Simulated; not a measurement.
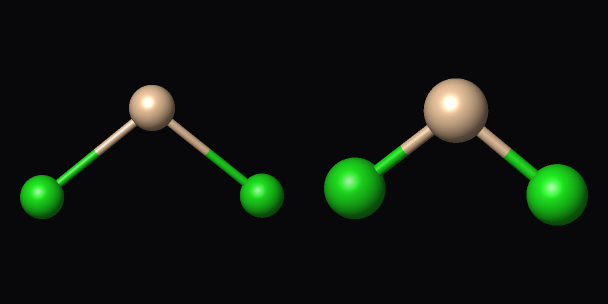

The same structure drawn twice, from different directions. Colours: silicon light orange, chlorine green.

**What is the molecular formula?**

SiCl₂, 3 atoms: 1 silicon and 2 chlorine.

**What is the point group of this geometry?**

C2v.

**How many bonds of each kind are drawn?**

2 Cl–Si. Sticks follow a distance rule.

More results for the same structure follow; atom numbers are the same in all pictures, views and colours differ. Computed geometry: PBE0-D4/def2-TZVP optimisation.

## Shape

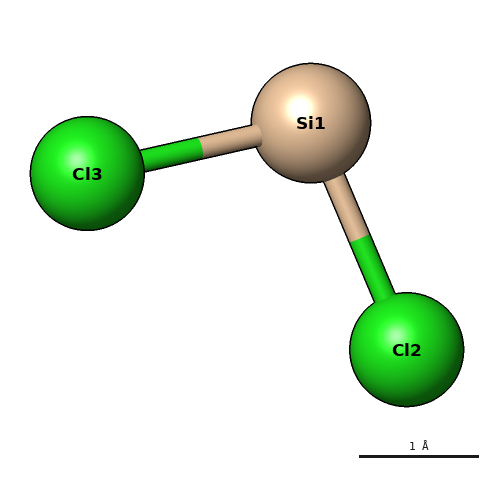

The atoms are numbered.

**Describe the coordination of atom 1.**

Si1 has 2 neighbours (Cl2 at 2.08, Cl3 at 2.08 Å); the arrangement is bent.

## Vibrations

Harmonic vibrations computed with RKS PBE0-D4/def2-TZVP at a stationary point of the same level.

**How many vibrational modes are there, and where do they lie?**

3 modes: 198, 515, 520 cm⁻¹.

## Electronic properties

Method: RKS PBE0-D4/def2-TZVPP.

**Give the HOMO energy (Kohn–Sham orbital) at this level.**

−7.74 eV.

**What is the LUMO energy (Kohn–Sham orbital)?**

−2.86 eV.

## Dipole moment

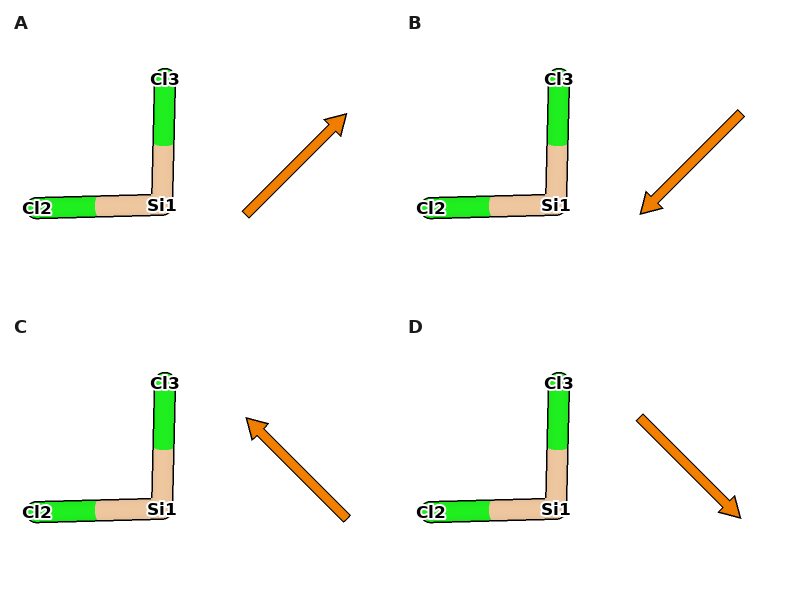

The same molecule four times, each with an arrow. Method: RKS PBE0-D4/def2-TZVP.

**Which arrow points along the dipole moment, from the negative to the positive end?**

D. The dipole moment is 0.87 D; it points from the side of Cl2, Cl3 to the side of Si1 (the outermost atoms at the two ends).

## Charges

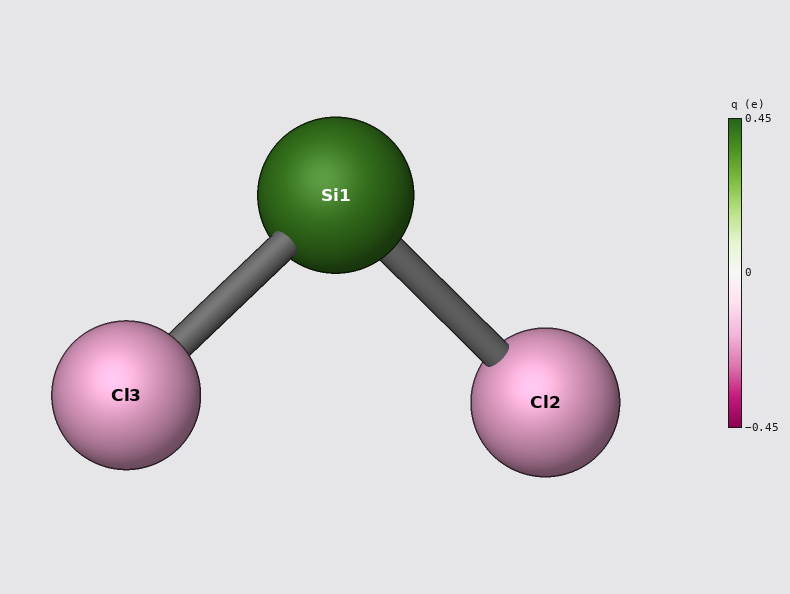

Atoms are coloured by their Mulliken charges. Properties computed with RKS PBE0-D4/def2-TZVP.

Give the Mulliken charges atom by atom.

```tsv
atom	value (e)
Si1	0.41
Cl2	−0.21
Cl3	−0.21
```

Mulliken values depend strongly on the basis set and can even reverse the polarity of a bond.

Wall time of the runs with 3 atoms in the input: PBE0-D4/def2-TZVPP, 1.2 s; PBE0-D4/def2-TZVP relaxation, 5.5 s; PBE0-D4/def2-TZVP vibrational analysis, 6 s. They ran on 2 threads of Arm Neoverse V2. Launch command: `dft run in.yaml --threads 2 --pin off --events-out ev --progress --plain --max-ram 4352MiB`. This isn't a like-for-like benchmark. The hosts were shared with other jobs. The program was a development build.
